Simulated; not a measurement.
This input was run:

```
crystal:
  lattice:
    - [4.929943, 0.0, 0.0]
    - [-2.464972, 4.26946, 0.0]
    - [0.0, 0.0, 3.840293]
  atoms:
    - { symbol: H, position: [0.0, 0.0, 0.0] }
    - { symbol: Zn, position: [0.3333, 0.6667, 0.0] }
    - { symbol: Zn, position: [0.6666, 0.3333, 0.0] }
    - { symbol: Zn, position: [0.5, 0.0, 0.5] }
    - { symbol: Zn, position: [0.5, 0.5, 0.5] }
    - { symbol: Zn, position: [0.0, 0.5, 0.5] }
  symmetry: { tolerance: 0.0003 }
kpoints:
  mp_grid: { grid: [8, 8, 9], shift: [0, 0, 0] }
  band_path:
    path:
      - [0.0, 0.0, 0.0]
      - [0.49999982, 2.4e-07, 0.0]
      - [0.33333321, 0.3333337, 0.0]
      - [0.0, 0.0, 0.0]
      - [0.0, 0.0, 0.5]
      - [0.49999982, 2.4e-07, 0.5]
      - [0.33333321, 0.3333337, 0.5]
      - [0.0, 0.0, 0.5]
    npoints: 7
magnetization:
  spin_polarized: false
scf:
  occupations: { method: gaussian, width: 0.0704 }
  lower_state_search: "off"
  max_iter: 200
hamiltonian:
  pseudopotentials: { kind: paw }
  xc: pbe
basis:
  ecutwfc: 420
  fft_grid_basis: typed
output:
  forces: true
  stress: true
  eigenvalues: true
  bader: true
  populations: true
  elf: true
  write_potential: true
  volumetric_format: npy
  dos:
    e_range: [-12, 8]
    de: 0.05
    projected: { site_lists: { H: [H], Zn: [Zn] } }
checkpoint:
  read: saved_state
```

What does the calculation give for the electronic structure? The path is Γ–M–K–Γ–A–L–H–A.

A metal: 5 bands cross the Fermi level along this path. Bands cross the Fermi level on every line of the path. At A the nearest levels lie 0.25 eV below and 0.08 eV above the Fermi level. The density of states at the Fermi level is about 1.7 per eV and cell (mean within 0.25 eV), or 0.29 per atom.

The structure was built from a prototype or by substitution, so it need not be a known phase. The cell is at 21 GPa in this functional.

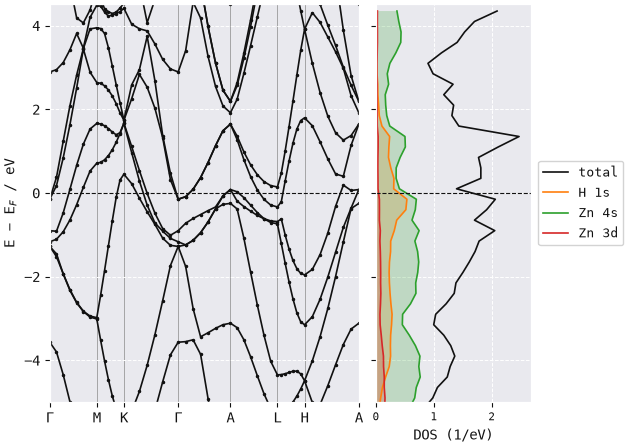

Band structure and density of states. Energies are counted from the Fermi level. The path runs straight from each named point to the next. The partial curves are projected on Löwdin-orthogonalised atomic shells; they sum to less than the total at higher energies, where shells without a projector contribute.

The run behind this (6 atoms in its input) needed 84 s on one thread (processor not recorded). The program was a development build.
